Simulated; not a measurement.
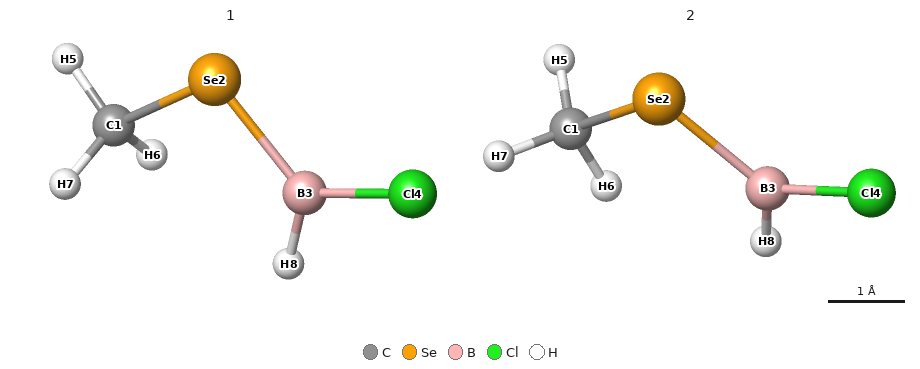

Two geometries of CH4BClSe, drawn at one scale. One is the start of a relaxation, the other its converged end. The picture is a ball-and-stick view, seen at a tilt.

Level of theory: RKS PBE0-D4/def2-TZVP. (force threshold 0.005 eV/Å; at most 150 steps)

**Which of the two is the end point?**

Structure 2 is the relaxed one. The start comes from PBE-D4/def2-SVP. The atom that moves furthest after the best rigid fit is H6 (0.54 Å). Largest moves by element: H 0.54 Å, Se 0.42 Å, B 0.10 Å, C 0.09 Å, Cl 0.04 Å. Among the contacts that change: C1–Se2 1.974 → 1.951 Å, B3–H8 1.212 → 1.191 Å, C1–H5 1.105 → 1.088 Å, C1–H6 1.104 → 1.088 Å. Among other motions, groups turn about C1–Se2 by about 45°. The energy falls by 0.038 eV in 20 accepted moves (27 points after the start). The largest force component goes from 0.55 to 0.0045 eV/Å. The line search rejected the trial steps at points 2, 6, 8, 13, 16, 22, 24 of the run, counted from 0. The run took 76 s on 4 threads of Arm Neoverse V1 (shared host).
